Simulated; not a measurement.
A series of calculations on CH6Si and related structures

**1. Relaxation**

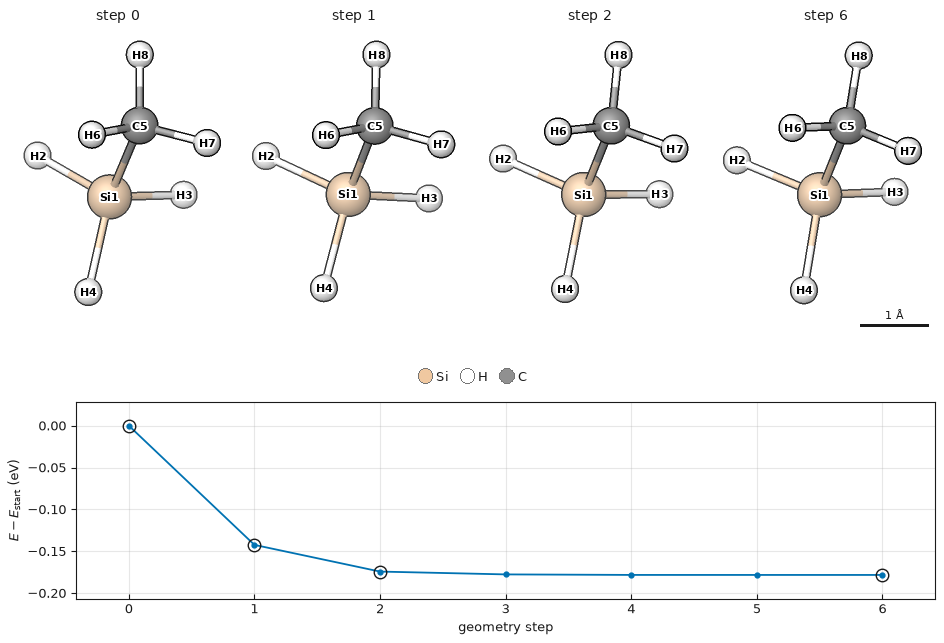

Frames of a relaxation of CH6Si, marked on the history of the run. Style: ball-and-stick. Shown from a free direction.

It is one of the separated products of a reaction.

Method: RKS PBE0-D4/def2-TZVP. Set-up: force threshold 0.005 eV/Å; at most 200 steps.

What happens along the run?

Answer. Over 6 geometry steps the energy falls by 0.178 eV. Largest force component: 1.3 eV/Å at the start, 0.0014 eV/Å at the end. The largest move after the best rigid fit is that of H2, 0.27 Å. Largest moves by element: H 0.27 Å, Si 0.09 Å, C 0.03 Å. Among the contacts that change: Si1–H2 1.569 → 1.488 Å, Si1–C5 1.860 → 1.871 Å, Si1–H4 1.480 → 1.488 Å. Bond angles that change, for instance: H2–Si1–H3 94.5° → 108.2°, H4–Si1–C5 115.8° → 110.7°, H2–Si1–C5 115.2° → 110.7°. Cost: 4.3 s on 4 threads of Arm Neoverse V2 (shared host). From step 0 to 1: H2 moves most (0.20 Å), energy −0.142 eV. From step 1 to 2: H3 moves most (0.11 Å), energy −0.032 eV. From step 2 to 6: H atoms move most (0.06 Å), energy −0.004 eV.

```tsv
step	E − E(0), eV	largest force component, eV/Å
0	0.0000	1.3238
1	-0.1424	0.6291
2	-0.1743	0.1257
3	-0.1777	0.1209
4	-0.1783	0.0215
5	-0.1783	0.0165
6	-0.1783	0.0014
```

**2. Relaxation**

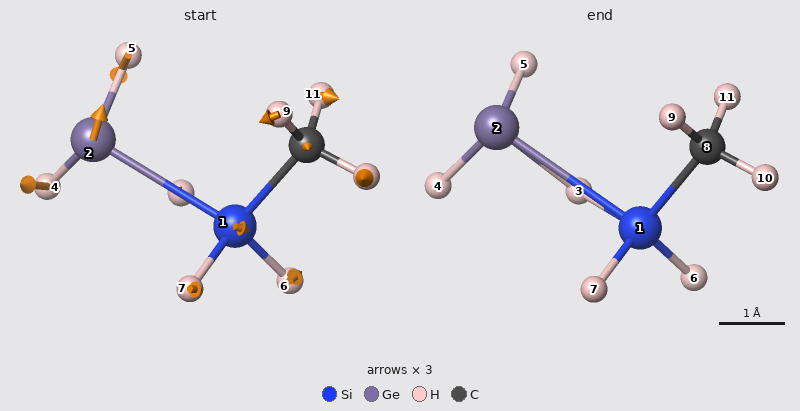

The structure of CH$_{8}$GeSi (started from a transition state, displaced along its imaginary mode) before (left) and after (right) a relaxation, at one scale. The orange arrows give the displacements, 3 times their true length.

A ball-and-stick model, seen at a tilt.

Theory: RKS PBE0-D4/def2-TZVP. Set-up: force threshold 0.005 eV/Å; at most 200 steps.

### What changed between the two?

The atom that moves furthest after the best rigid fit is H5 (0.32 Å). By element the largest moves are H 0.32 Å, Ge 0.20 Å, Si 0.10 Å, C 0.04 Å. Some distances before and after: Si1–Ge2 2.606 → 2.738 Å, Ge2–H5 1.656 → 1.584 Å, Ge2–H4 1.520 → 1.581 Å, Si1–H3 1.508 → 1.569 Å. Bond angles that change, for instance: Ge2–Si1–C8 102.0° → 96.3°, H3–Ge2–H5 83.0° → 78.2°, H4–Ge2–H5 99.1° → 94.7°. After 14 accepted moves (15 points after the start) the energy has fallen by 16.3 kJ/mol. Largest force component: 1.6 eV/Å at the start, 0.0044 eV/Å at the end. The line search rejected the trial step at point 3 of the run, counted from 0. The run took 37 s on 4 threads of Arm Neoverse V2, with other jobs on the host.

**3. Reaction**

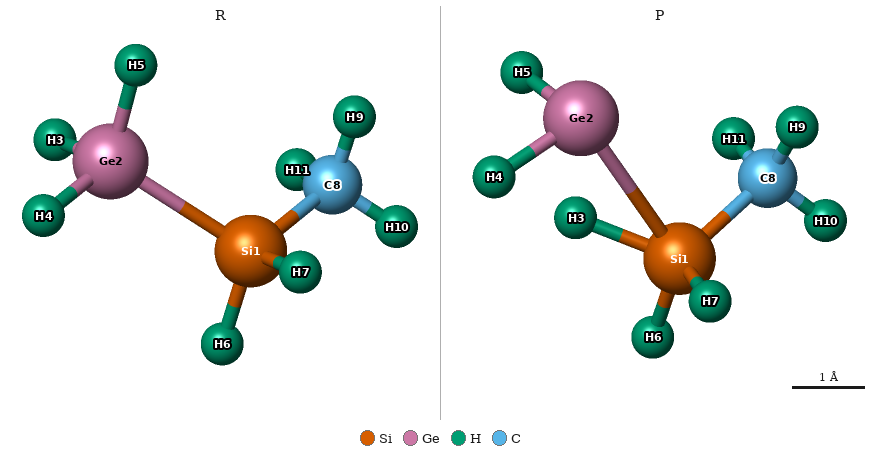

Reactant (R) and product (P) of one elementary step of CH$_{8}$GeSi. A ball-and-stick model, seen at a tilt.

Stationary points at PBE0-D4/def2-TZVP, single-point energies with CCSD(T)/CBS, r2SCAN-D4, CAM-B3LYP-D4, SPW92 (LDA), B97M-V, BHLYP-D4 (def2-TZVPP where no basis is named). The energies are electronic, without zero-point or thermal terms, and both ends are the minima reached downhill from the saddle, with any fragments still in contact. CCSD(T)/CBS stands for a frozen-core estimate: MP2 correlation extrapolated from def2-TZVPP and def2-QZVPP, CCSD(T) minus MP2 from the smaller set.

Q: Predict the saddle point between them and the barrier.

A: From R over the saddle to P, a bond forms: Si1–H3 (3.26 → 1.81 → 1.57 Å). A bond breaks: Ge2–H3 (1.54 → 1.71 → 1.84 Å). Bonds that stay but change much: Si1–Ge2 (2.38 → 2.43 → 2.74 Å). The saddle has one imaginary mode, 426i cm⁻¹. With CCSD(T)/CBS the barrier is 1.58 eV from R and 0.14 eV from P, and P lies 1.45 eV above R.

```
       level  barrier from R (eV)  barrier from P (eV)  P less R (eV)
 CCSD(T)/CBS                 1.58                 0.14           1.45
   r2SCAN-D4                 1.51                 0.07           1.45
CAM-B3LYP-D4                 1.70                 0.23           1.46
 SPW92 (LDA)                 1.33                 0.00           1.33
      B97M-V                 1.59                 0.07           1.51
    BHLYP-D4                 1.77                 0.28           1.49
```

Against CCSD(T)/CBS, B97M-V comes closest on the barrier from R (+0.00 eV) and SPW92 (LDA) misses most (−0.25 eV).

The saddle point in the same view, with dashed sticks for the bonds that form or break:

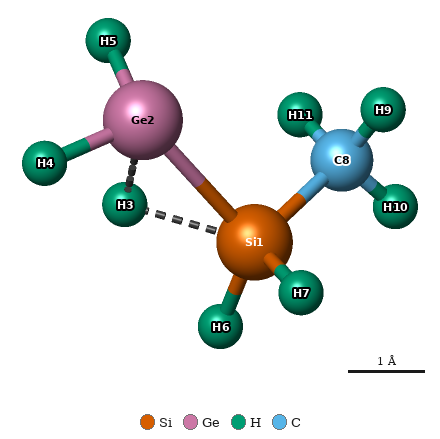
